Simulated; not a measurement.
# Stack of F-SiC-H chair under Ta2NF2 MXene, upper layer turned by 180° in a perpendicular field

Wanted: the out-of-plane response of the stack of F-SiC-H chair under Ta2NF2 MXene, upper layer turned by 180°. A positive field points along +c.

Main program and level: unnamed code; plane-wave DFT, PBE-D3(BJ), built-in PAW.

**1. The starting structure**

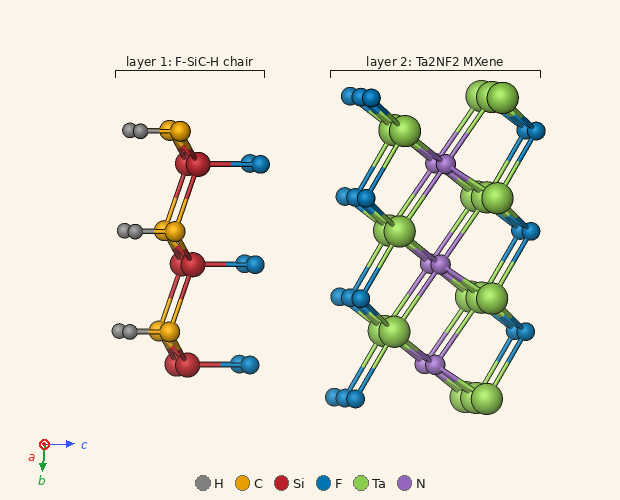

Start, viewed from the side, with the c axis across the page; hydrogen grey, carbon orange, silicon red, fluorine blue, tantalum green, nitrogen purple. 2×3×1 cells are drawn. Bonds to atoms that aren't drawn are left out. Some periodic images of atoms are drawn too.

The cell holds 9 atoms: 1 H, 1 C, 1 Si, 3 F, 2 Ta and 1 N. Cell: a = 3.120 Å, b = 3.120 Å, c = 52.354 Å, α = 90.0°, β = 90.0°, γ = 120.0°. Regions: layer 1: F-SiC-H chair, 4 atoms (1 H, 1 C, 1 Si and 1 F); layer 2: Ta2NF2 MXene, 5 atoms (2 F, 2 Ta and 1 N). Vacuum lies along c.

**2. Relaxation**

The starting cell is a guess, so the in-plane lattice and the atoms are relaxed first, with the slab cut off from its images along the normal.

Contents of input.yaml:

```yaml
crystal:
  lattice:
    - [3.12004, 0.0, 0.0]
    - [-1.56002, 2.7020339008, 0.0]
    - [0.0, 0.0, 52.3535730258]
  atoms:
    - { symbol: H, position: [0.6666666667, 0.3333333333, 0.3982536204] }
    - { symbol: C, position: [0.6666666667, 0.3333333333, 0.418691576] }
    - { symbol: Si, position: [0.3333333333, 0.6666666667, 0.4305977994] }
    - { symbol: F, position: [0.3333333333, 0.6666666667, 0.4626872997] }
    - { symbol: F, position: [0.0, 0.0, 0.514259711] }
    - { symbol: Ta, position: [0.6666666667, 0.3333333333, 0.5342279111], spin: 1.0 }
    - { symbol: "N", position: [0.3333333333, 0.6666666667, 0.5580030453] }
    - { symbol: Ta, position: [0.0, 0.0, 0.5817781795], spin: 1.0 }
    - { symbol: F, position: [0.6666666667, 0.3333333333, 0.6017463796] }
  periodic: [true, true, false]
magnetization:
  spin_polarized: true
kpoints:
  mp_grid: { grid: [12, 12, 1] }
hamiltonian:
  xc: pbe
  dispersion: d3bj
scf:
  occupations: { method: fermi_dirac, width: 0.05 }
  convergence: { dr2_threshold: 1.0e-09 }
relax:
  f_tol: 0.004
  max_steps: 90
  cell: {}
output:
  write_potential: true
  write_density: true
  volumetric_format: npy
```

Run with:

```sh
$ dft run input.yaml --threads 4 --pin off --max-ram 6144MiB --backend cpu --events-out ev --progress --plain --runs-dir out
```

Numbers of over 12 decimals in the logs are rounded to 6 here.

Log:

```text
Warning: relax.cell: scf.convergence.dr2_threshold = 1e-9 eV is looser than the 2.1098526235e-10 eV advised for a relaxation that steers and ends on the stress (1e-10 eV for each atom of the cell: 9, times the square of relax.cell.stress_2d_tol = 0.05 N/m over 20.7 Å (the atoms' height at the walk's start and 5 Å past either face), 2.421e-2 GPa, over a crystal's default 0.05). What an SCF threshold leaves in a stress goes as its square root, and in the free energy as the threshold itself, and one threshold admits the most on a small cell: [figures from the program's tests cut] Set scf.convergence.dr2_threshold to 2.1098526235e-10 eV or tighter. [rest of the remark cut]
Engine: dft, x86_64-unknown-linux-gnu
Pseudopotentials: kind: paw
Pseudopotential: H, paw, valence charge 1, recommended cutoff 420 eV (normal), H.paw
Pseudopotential: C, paw, valence charge 4, recommended cutoff 420 eV (normal), C.paw
Pseudopotential: Si, paw, valence charge 4, recommended cutoff 420 eV (normal), Si.paw
Pseudopotential: F, paw, valence charge 7, recommended cutoff 420 eV (normal), F.paw
Pseudopotential: Ta, paw, valence charge 13, recommended cutoff 420 eV (normal), Ta.paw
Pseudopotential: N, paw, valence charge 5, recommended cutoff 420 eV (normal), N.paw
Functional definition: PBE
  parameter kappa = 0.804
  parameter beta = 0.066725
  exchange = pbe_x(kappa = kappa, mu = beta*pi^2/3)
  correlation = pbe_c(beta = beta)
Crystal: 9 atoms, lattice volume = 441.364 Å³
Basis set: ecut = 420 eV, 8551 PW (Γ), exchange–correlation on 48×48×720 points (8 copies of the dense FFT grid, shifted against one another)
Bands: 41, of which v1, the nominal top of the filled ones, is band 31 counted from 1 (30 counted from 0)
Symmetry: 6 space group operations
Space group: P3m1 (ITA 156), of the structure as read, at distance tolerance 7.6e-5 Å
Magnetic group: BNS 156.49 (UNI 1279), of the structure as read, at distance tolerance 7.6e-5 Å
k-points: 19 of 144 (time reversal used)
Non-local potential: H, projectors of the file, l = 0: 2, l = 1: 1
Non-local potential: C, projectors of the file, l = 0: 2, l = 1: 2, l = 2: 1
Non-local potential: Si, projectors of the file, l = 0: 2, l = 1: 2, l = 2: 2
Non-local potential: F, projectors of the file, l = 0: 2, l = 1: 2, l = 2: 1
Non-local potential: Ta, projectors of the file, l = 0: 3, l = 1: 2, l = 2: 2, l = 3: 1
Non-local potential: N, projectors of the file, l = 0: 2, l = 1: 2, l = 2: 1
PAW form: soft (Blöchl's): semilocal exchange-correlation on the pseudo side does not see the compensation charge
PAW one-centre angular grid: H, 110 points (default); XC on 64 Gauss nodes
PAW one-centre angular grid: C, 110 points (default); XC on 64 Gauss nodes
PAW one-centre angular grid: Si, 110 points (default); XC on 64 Gauss nodes
PAW one-centre angular grid: F, 110 points (default); XC on 64 Gauss nodes
PAW one-centre angular grid: Ta, 590 points (default); XC on 64 Gauss nodes
PAW one-centre angular grid: N, 110 points (default); XC on 64 Gauss nodes
Starting moments: Σ|m| = 2 μB on 2 of 9 sites
Initial wavefunctions: pseudopotential atomic-orbital guess
Functional: x = pbe(κ = 0.804, μ = 0.219515), c = pbe(β = 0.066725)
SCF iter   1: F=—  HF=-23585.154084 eV  |F-HF|=—  |Δ(HF+E_count)|=         —  Δρ=3.26e-2 (↑3.26e-2 ↓3.08e-2)  dr2=2.50e1  dr2_m=9.68e-2  M=0.976 μB ∫|m|=0.987 μB  β_m=0.30  ethr=3.10e-3  ⟨swp⟩=16.9  Hψ=12588  notcnv=0  defer=3
Mixer restart at iter 1: flushing history
preconditioner: auto → LDOS  [metal: Δε(μ)=0.028 eV  Ē_g=12.092 eV  σ=0.050 eV  W_gap=0.14  n_scr=32 (ndim 8)  ℏωp=11.0 eV  f_vac=0.741  D(μ)=2.89/eV (n_scr^D=18)]
spin=Collinear: LDOS preconditioning applied to the charge; magnetization (m = ρ↑ − ρ↓) channel mixes plain (no charge-response kernel on spin).
SCF iter   2: F=—  HF=-23581.040090 eV  |F-HF|=—  |Δ(HF+E_count)|=    4.11e0  Δρ=2.02e-2 (↑2.02e-2 ↓1.83e-2)  dr2=1.29e1  dr2_m=6.18e-2  M=0.849 μB ∫|m|=0.865 μB  β_m=0.39  ethr=3.10e-3  ⟨swp⟩=5.3  Hψ=3902  notcnv=0  defer=86
SCF iter   3: F=—  HF=-23579.770238 eV  |F-HF|=—  |Δ(HF+E_count)|=    1.27e0  Δρ=1.30e-2 (↑1.30e-2 ↓1.19e-2)  dr2=5.28e0  dr2_m=2.77e-2  M=0.812 μB ∫|m|=0.825 μB  β_m=0.69  ethr=3.10e-3  ⟨swp⟩=3.6  Hψ=3205  notcnv=0  defer=86
SCF iter   4: F=—  HF=-23579.116553 eV  |F-HF|=—  |Δ(HF+E_count)|=   6.54e-1  Δρ=5.81e-3 (↑5.81e-3 ↓5.51e-3)  dr2=9.37e-1  dr2_m=6.81e-3  M=0.700 μB ∫|m|=0.712 μB  β_m=0.63  ethr=3.10e-3  ⟨swp⟩=4.2  Hψ=3098  notcnv=0  defer=67
SCF iter   5: F=—  HF=-23578.957891 eV  |F-HF|=—  |Δ(HF+E_count)|=   1.59e-1  Δρ=1.33e-3 (↑1.33e-3 ↓1.07e-3)  dr2=7.13e-2  dr2_m=1.96e-3  M=0.596 μB ∫|m|=0.609 μB  β_m=0.73  ethr=1.54e-3  ⟨swp⟩=4.8  Hψ=3651  notcnv=0  defer=69
SCF iter   6: F=—  HF=-23578.966961 eV  |F-HF|=—  |Δ(HF+E_count)|=         —  Δρ=9.57e-4 (↑9.57e-4 ↓8.53e-4)  dr2=1.19e-2  dr2_m=2.82e-3  M=0.455 μB ∫|m|=0.469 μB  β_m=0.73  ethr=1.17e-4  ⟨swp⟩=4.7  Hψ=3784  notcnv=0  defer=73
SCF iter   7: F=—  HF=-23578.968029 eV  |F-HF|=—  |Δ(HF+E_count)|=   1.07e-3  Δρ=4.92e-4 (↑4.92e-4 ↓4.81e-4)  dr2=3.37e-3  dr2_m=8.32e-4  M=0.411 μB ∫|m|=0.422 μB  β_m=0.86  ethr=1.95e-5  ⟨swp⟩=3.1  Hψ=2889  notcnv=0  defer=67
SCF iter   8: F=—  HF=-23578.969092 eV  |F-HF|=—  |Δ(HF+E_count)|=   1.06e-3  Δρ=2.97e-4 (↑2.96e-4 ↓2.97e-4)  dr2=7.10e-4  dr2_m=1.38e-4  M=0.349 μB ∫|m|=0.356 μB  β_m=0.73  ethr=5.52e-6  ⟨swp⟩=3.8  Hψ=3673  notcnv=0  defer=67
SCF iter   9: F=—  HF=-23578.969135 eV  |F-HF|=—  |Δ(HF+E_count)|=   4.32e-5  Δρ=1.55e-4 (↑1.55e-4 ↓1.25e-4)  dr2=7.66e-4  dr2_m=5.67e-5  M=0.324 μB ∫|m|=0.331 μB  β_m=0.74  ethr=1.16e-6  ⟨swp⟩=3.1  Hψ=3218  notcnv=0  defer=67
SCF iter  10: F=—  HF=-23578.969167 eV  |F-HF|=—  |Δ(HF+E_count)|=   3.18e-5  Δρ=1.09e-4 (↑1.09e-4 ↓9.42e-5)  dr2=1.89e-4  dr2_m=3.92e-5  M=0.314 μB ∫|m|=0.320 μB  β_m=0.87  ethr=1.16e-6  ⟨swp⟩=2.3  Hψ=2172  notcnv=0  defer=67
SCF iter  11: F=—  HF=-23578.969285 eV  |F-HF|=—  |Δ(HF+E_count)|=   1.18e-4  Δρ=7.60e-5 (↑7.60e-5 ↓6.87e-5)  dr2=4.03e-5  dr2_m=1.79e-5  M=0.290 μB ∫|m|=0.295 μB  β_m=0.91  ethr=3.10e-7  ⟨swp⟩=3.0  Hψ=3161  notcnv=0  defer=67
SCF iter  12: F=—  HF=-23578.969585 eV  |F-HF|=—  |Δ(HF+E_count)|=   2.99e-4  Δρ=4.55e-5 (↑4.55e-5 ↓4.45e-5)  dr2=1.79e-5  dr2_m=6.71e-6  M=0.263 μB ∫|m|=0.268 μB  β_m=0.96  ethr=6.60e-8  ⟨swp⟩=3.6  Hψ=3483  notcnv=0  defer=67
SCF iter  13: F=—  HF=-23578.969618 eV  |F-HF|=—  |Δ(HF+E_count)|=   3.36e-5  Δρ=2.30e-5 (↑2.02e-5 ↓2.30e-5)  dr2=2.91e-6  dr2_m=1.51e-6  M=0.236 μB ∫|m|=0.240 μB  β_m=0.98  ethr=2.94e-8  ⟨swp⟩=4.3  Hψ=3660  notcnv=0  defer=67
[...]
SCF iter  10: F=—  HF=-23581.206740 eV  |F-HF|=—  |Δ(HF+E_count)|=   3.23e-6  Δρ=4.48e-7 (↑4.45e-7 ↓4.48e-7)  dr2=3.19e-7  dr2_m=4.25e-14  M=0.000 μB ∫|m|=0.000 μB  β_m=0.72  ethr=2.29e-10  ⟨swp⟩=2.0  Hψ=1638  notcnv=0
SCF iter  11: F=—  HF=-23581.206740 eV  |F-HF|=—  |Δ(HF+E_count)|=   1.62e-7  Δρ=1.76e-7 (↑1.76e-7 ↓1.75e-7)  dr2=2.40e-9  dr2_m=1.41e-14  M=0.000 μB ∫|m|=0.000 μB  β_m=0.66  ethr=2.29e-10  ⟨swp⟩=2.0  Hψ=1702  notcnv=0
SCF iter  12: F=—  HF=-23581.206759 eV  |F-HF|=—  |Δ(HF+E_count)|=   1.86e-5  Δρ=1.32e-7 (↑1.30e-7 ↓1.32e-7)  dr2=7.73e-10  dr2_m=1.13e-14  M=-0.000 μB ∫|m|=0.000 μB  β_m=0.78  ethr=3.93e-12  ⟨swp⟩=4.5  Hψ=3510  notcnv=0
SCF iter  13: F=—  HF=-23581.206759 eV  |F-HF|=—  |Δ(HF+E_count)|=   5.44e-9  Δρ=1.84e-7 (↑1.84e-7 ↓1.83e-7)  dr2=3.93e-8  dr2_m=2.18e-15  M=0.000 μB ∫|m|=0.000 μB  β_m=0.84  ethr=1.27e-12  ⟨swp⟩=3.8  Hψ=2962  notcnv=0  recentre
SCF iter  14: F=—  HF=-23581.206759 eV  |F-HF|=—  |Δ(HF+E_count)|=   1.03e-7  Δρ=9.24e-8 (↑9.23e-8 ↓9.24e-8)  dr2=6.48e-9  dr2_m=4.00e-16  M=0.000 μB ∫|m|=0.000 μB  β_m=0.60  ethr=1.27e-12  ⟨swp⟩=3.7  Hψ=2806  notcnv=0
SCF iter  15: F=—  HF=-23581.206759 eV  |F-HF|=—  |Δ(HF+E_count)|=   1.62e-8  Δρ=4.18e-8 (↑4.18e-8 ↓4.10e-8)  dr2=1.45e-9  dr2_m=1.96e-15  M=0.000 μB ∫|m|=0.000 μB  β_m=0.80  ethr=1.27e-12  ⟨swp⟩=2.1  Hψ=1785  notcnv=0
iter 16 met the thresholds in force, and the SCF goes on: an eigenvalue changes by 0.06 meV, over its tolerance of 0.05 meV (output.eigenvalues, Limitations)
SCF iter  16: F=-23581.206759 eV  HF=-23581.206759 eV  |F-HF|=4.73e-11  |Δ(HF+E_count)|=   9.17e-9  Δρ=2.94e-8 (↑2.94e-8 ↓2.90e-8)  dr2=4.85e-11  dr2_m=7.44e-16  M=0.000 μB ∫|m|=0.000 μB  β_m=0.54  ethr=1.27e-12  ⟨swp⟩=16.3  Hψ=10785  notcnv=0
SCF iter  17: F=-23581.206759 eV  HF=-23581.206759 eV  |F-HF|=8.11e-10  |Δ(HF+E_count)|=  6.66e-10  Δρ=9.95e-9 (↑9.95e-9 ↓9.41e-9)  dr2=3.36e-12  dr2_m=4.39e-16  M=0.000 μB ∫|m|=0.000 μB  ethr=1.00e-12  ⟨swp⟩=7.1  Hψ=8125  notcnv=0
the starting moments were not kept: the SCF closed with an absolute magnetisation of 1.4e-8 μB, where they sum to 2 μB in size (2 sites). That is at most 0.1 of that sum. Measured as dr2_m measures the in/out step, that magnetisation stands 4.7e-17 eV from none, at or under the dr2_threshold of 1.0e-9 eV: it is no larger than a step whose dr2_m would equal this threshold.
SCF 13 converged in 17 iterations: F = -23581.206759 eV  dr2 = 3.36e-12
relax step  13: F+E_penalty+E_count = -23581.20675912 eV  Δ(F+E_penalty+E_count) = -1.418e-3 eV  max|allowed force component| = 1.009e-3 eV/Å  Δτ_max = 0.0000 Å  P = +0.016 N/m  Ω = 469.046 Å³  fix = [c, alpha, beta]  reactions: c +0.000 N/m  stress off target by 1.62e-2 N/m on what of the cell is left free  SCF on the basis re-selected at this cell (its energy is not comparable with the rows above)  (17 SCF iters)
basis re-selected at this cell: Δ(F+E_penalty+E_count) = -1.418e-3 eV, ΔP = +0.013 N/m vs the last step (what re-selecting the basis moved, of the pressure what is left beyond the Pulay correction that the steps carried, after the strain that the cell walked since its last selection, with what the two solves' SCF thresholds leave and, on support functions, any second-order correction that the steps lacked; it is no m [...]
WARN: The output density's exchange-correlation potential varies sharply where the density is thin. Do not read a vacuum level from v_tot or v_xc, or from such a field of the output density. On a cell that repeats whose density bears no net charge and no dipole along the vacuum's axis use v_es (v_loc + v_h of the components); under efield.dipole_correction with no amplitude use v_es + v_field, which holds any externa [...]
SCF converged after 17 iterations
an eigenvalue changed by more than its tolerance at an iteration that met the thresholds in force, so the SCF went on 1 time: the last check found none over its tolerance
Magnetization: 0.0000 μB (30.5000 up, 30.5000 down)
Absolute magnetization: 0.0000 μB (∫|ρ↑−ρ↓|, with the PAW one-centre terms)
Spin contamination: 0.0000 ħ² per cell (⟨S²⟩ above its minimum at these occupations)
Per-site moments (μB) at R_I (Å): [(2.67356485924377e-10, 0.457873), (-7.797013730896112e-11, 0.457873), (2.299157960520689e-10, 0.662102), (-2.9321682384034114e-9, 0.662102), (1.2025431115684072e-10, 0.942773), (-8.708566573119207e-10, 0.874402), (-7.544270849750514e-10, 0.872028), (8.655164197827161e-10, 0.872028), (3.602350725515561e-10, 0.951019)]
Free energy (F): -23581.206759 eV
Harris-Foulkes:  -23581.206759 eV  (|F-HF|=8.11e-10)
Internal energy: -23581.194993 eV  (E = F + TS)
E sigma→0 (E₀):  -23581.200876 eV
Entropy (-TS):   -0.011766 eV (-1.307 meV/atom)
Fermi energy:    -2.509584 eV
--- Per-component energies (eV) ---
  E_band       = -1341.699935
  E_kinetic    = 1639.590917
  E_local      = -369862.262317  (includes V_loc(G=0)·N_el)
  E_nonlocal   = 349.213145
  E_hartree    = 183949.626782
  E_xc         = -851.075714
  E_vxc        = -912.530525  (∫ρ·V_xc dr)
  E_paw        = -18136.079086  (= ΣΔE_a)
  E_vpaw       = -454.969470  (= ΣTr[D̂ρ^β])
  E_aug_tail   = 0.005303  (compensation charges beyond the density's cutoff)
  E_ewald      = 179331.330828
  E_disp       = -1.544852  (pairwise vdW)
  E_smearing   = -0.011766  (= −TS)
  E_closure    = -0.000000  (closes the sum)
  Σ components = -23581.206759   (vs F -23581.206759, Δ=0.00e0)
--- Forces (eV/Å), atoms counted from 1 ---
  atom   1  H     -0.00000000    -0.00000000     0.00048169
  atom   2  C      0.00000000     0.00000000     0.00079010
  atom   3  Si     0.00000000    -0.00000000    -0.00001880
  atom   4  F      0.00000000     0.00000000    -0.00100247
  atom   5  F     -0.00000000    -0.00000000    -0.00071825
  atom   6  Ta     0.00000000     0.00000000     0.00055687
  atom   7  N      0.00000000     0.00000000     0.00007813
  atom   8  Ta    -0.00000000    -0.00000000     0.00019472
  atom   9  F      0.00000000     0.00000000    -0.00030525
  max |Σ_I F_I| component: 5.67e-5 eV/Å
--- 2D stress c σ (N/m, compression-positive) ---
        0.016248       0.000000      -0.000000
        0.000000       0.016248      -0.000000
       -0.000000      -0.000000       0.000000
  P = ½ c Tr σ = 0.0162 N/m
--- Band table (eV; the first three rows and the last of 38) ---
  k-point 0 ↑: bands = [... 27 lower, -6.6370, -5.0103, -5.0103, -3.2340, -2.6475, -2.5649, -1.9327, -1.7684, ... 6 higher]
  k-point 1 ↑: bands = [... 27 lower, -6.7526, -5.2241, -4.8608, -3.1135, -2.4556, -2.2785, -1.9582, -1.5670, ... 6 higher]
  k-point 2 ↑: bands = [... 27 lower, -7.0357, -5.6502, -4.4389, -3.1266, -2.0889, -2.0301, -1.6983, -1.3438, ... 6 higher]
  k-point 18 ↓: bands = [... 27 lower, -9.0804, -4.2939, -4.2505, -4.1943, -0.5743, -0.5211, -0.5084, 0.0960, ... 6 higher]
  the weakly bound empty levels are not read free of the cell's end (no_gap_told)
--- Relaxed structure (11 steps of the walk, 10 accepted, 2 SCFs on fresh bases) ---
  F+E_penalty+E_count = -23581.20675912 eV   max|allowed force component| = 1.009e-3 eV/Å   (the final SCF, on the basis selected at the relaxed cell)
  cell:  # Å, volume = 469.0456 Å³
    - [3.216393, 7.131520767281398e-18, 0]
    - [-1.608196, 2.785478, 0]
    - [0, 0, 52.3535730258]
  atoms:
    - { symbol: H, position: [0.666667, 0.333333, 0.403408] }
    - { symbol: C, position: [0.666667, 0.333333, 0.424610] }
    - { symbol: Si, position: [0.333333, 0.666667, 0.434701] }
    - { symbol: F, position: [0.333333, 0.666667, 0.465360] }
    - { symbol: F, position: [-3.083952846216876e-17, -1.8503717076816345e-17, 0.509420] }
    - { symbol: Ta, position: [0.666667, 0.333333, 0.534869] }
    - { symbol: N, position: [0.333333, 0.666667, 0.554395] }
    - { symbol: Ta, position: [-3.083952846216884e-17, -1.8503717076816508e-17, 0.573692] }
    - { symbol: F, position: [0.666667, 0.333333, 0.599791] }
```

The job ended after 4.9 min (4 threads of Intel Xeon Platinum 8488C (Sapphire Rapids), shared host; peak memory 1.4 GiB).

The steps of the relaxation:

```csv
step,energy less that of the first step (eV),largest force component (eV/Å),volume (Å³)
1,0.0000,5.6966,441.36
2,-1.8765,2.6940,445.58
3,-1.6215,4.9915,453.94
4,-2.1737,0.8346,458.04
5,-2.1739,0.8274,458.05
6,-2.2033,0.2846,465.56
7,-2.2052,0.0549,467.19
8,-2.2054,0.0172,467.31
9,-2.2055,0.0015,467.21
10*,-2.2363,0.0023,467.21
11,-2.2359,0.0083,468.78
12,-2.2357,0.0012,469.05
13*,-2.2371,0.0010,469.05
```

Relaxation steps marked * repeat the geometry before them on a plane-wave basis chosen anew for their cell, so energy and pressure can jump there. Relaxation step 3 was tried and not accepted.

The run keeps the 6 symmetry operations that it works with, so distortions that break them were not tested.

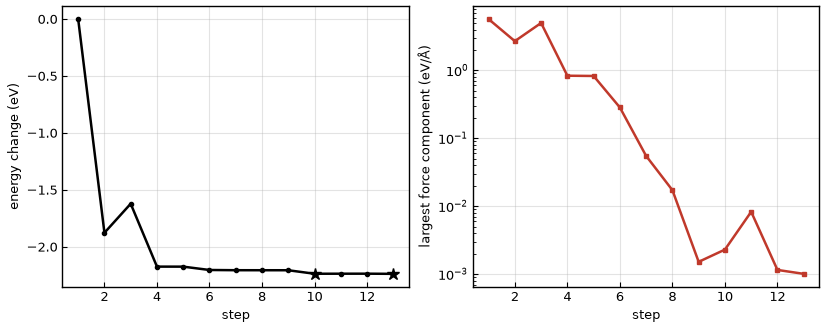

Energy and largest force along the relaxation. Stars mark steps on a basis chosen anew.

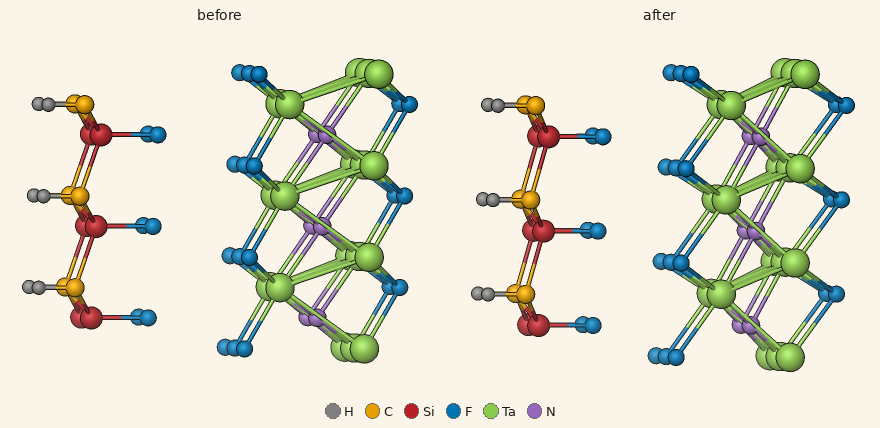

Before and after, at one scale. Bonds to atoms that aren't drawn are left out.

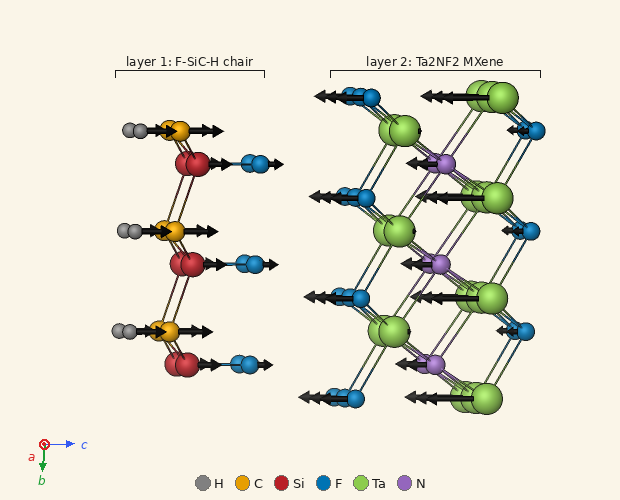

Displacements in the relaxation, exaggerated, measured against the changing cell; the longest in the cell stands for 0.42 Å. Bonds to atoms that aren't drawn are left out. 2×3×1 cells are drawn. Some periodic images of atoms are drawn too.

```csv
cell as run,before,after,change
a (Å),3.120,3.216,+3.1 %
b (Å),3.120,3.216,+3.1 %
```

The atoms that moved most (Å, along periodic axes as changes of fractional coordinates times the final cell, across vacuum about the mean position):

```csv
atom,dx,dy,dz,length
Ta8,0.000,0.000,-0.423,0.423
C2,0.000,0.000,0.310,0.310
H1,0.000,0.000,0.270,0.270
F5,0.000,0.000,-0.253,0.253
Si3,0.000,0.000,0.215,0.215
N7,0.000,0.000,-0.189,0.189
F4,0.000,0.000,0.140,0.140
F9,0.000,0.000,-0.102,0.102
```

Numbers from this step:

```
energy at zero smearing : -23581.2009 eV
```

The lattice constant a goes from 3.120 to 3.216 Å.

(Continued in part 2 of 4.)

[Logs are printed without paths, hosts, clocks, repeated set-up lines and the standing remarks that a program may print on its own settings, such as how far it seeks lower states.]

[Hosts, paths, dates, database ids (printed as entryN), source tags and the programs' standing remarks are cut or masked in the printed files.]

[Maps of the electrostatic potential energy from the program leave out the sawtooth potential of an applied field or a dipole correction, so their vacuum need not be flat; planar profiles and work functions include it.]
